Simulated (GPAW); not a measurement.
Two runs on PbO (honeycomb monolayer).

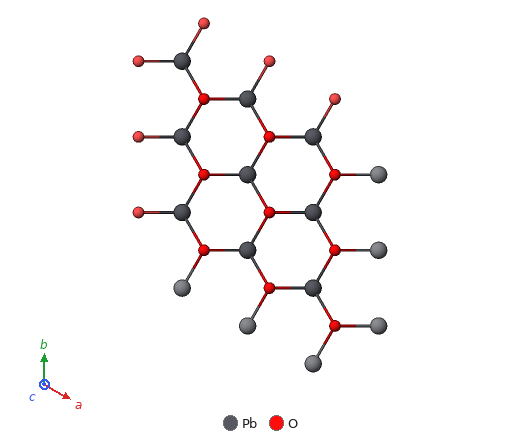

The structure (lead dark grey, oxygen red). 3×3×1 cells are drawn. Some periodic images of atoms are drawn too.

The cell holds 2 atoms: 1 Pb and 1 O. Its edges and angles: a = 3.440 Å, b = 3.440 Å, c = 11.400 Å, α = 90.0°, β = 90.0°, γ = 120.0°. Vacuum lies along c.

```
Pb O
1.0
     3.44046    0.00000    0.00000
    -1.72023    2.97952    0.00000
     0.00000    0.00000   11.40000
Pb O
1 1
Cartesian
  0.0000 1.9863 5.2048
  1.7202 0.9932 6.1955
```

The structure was relaxed with LDA. The runs that relaxed it are not among those shown. Spin-orbit coupling is left out unless a run names it.

The first (GPAW, one-shot HSE06 on LDA, PAW, 9×9×1 mesh, static) moved the gap on the mesh from 2.03 eV to 2.98 eV.

What gap does the second give (GPAW, G0W0 on LDA, PAW, 9×9×1 mesh, 88 bands, screening to 48 eV, full frequency, Hilbert transform)?

3.49 eV, that is +0.51 eV from the first. The hybrid holds a fixed share of exchange, while G0W0 computes the screening of this system.

These stock PAW sets were not made for GW.

In the G0W0 run levels were corrected at 2 k points alone, so a gap called «on the mesh» is the least over those, and an edge elsewhere would be missed.

Measured cost of this study's runs, whether or not they are used above (GPAW, PbO, 2 atoms, cutoff 600 eV), all on 4 MPI ranks of Arm Neoverse V2, shared host:

| run | level | k-mesh | bands | screening cutoff | frequencies | wall time |
| --- | --- | --- | --- | --- | --- | --- |
| SCF | LDA | 12×12×1 | – | – | – | 6.8 s |
| states at fixed density | LDA | 9×9×1 | 199 | – | – | 87 s |
| G0W0 | LDA | 9×9×1 | 88 | 48 eV | full frequency | 71 s |
| hybrid levels | HSE06 on LDA | 9×9×1 | – | – | – | 3.9 s |

Each time is that of one step. Some steps read the files of earlier runs, which need not all be listed here.

[Paths, hosts, dates, memory and timing lines, banners, echoed tables and standing remarks are left out of the program output.]

[Logs are printed without paths, hosts, clocks, repeated set-up lines and the standing remarks that a program may print on its own settings, such as how far it seeks lower states.]

[Runs of the session that timed out or met a known fault of the program may be left out.]

[Hosts, paths, dates, database ids (printed as entryN), source tags and the programs' standing remarks are cut or masked in the printed files.]
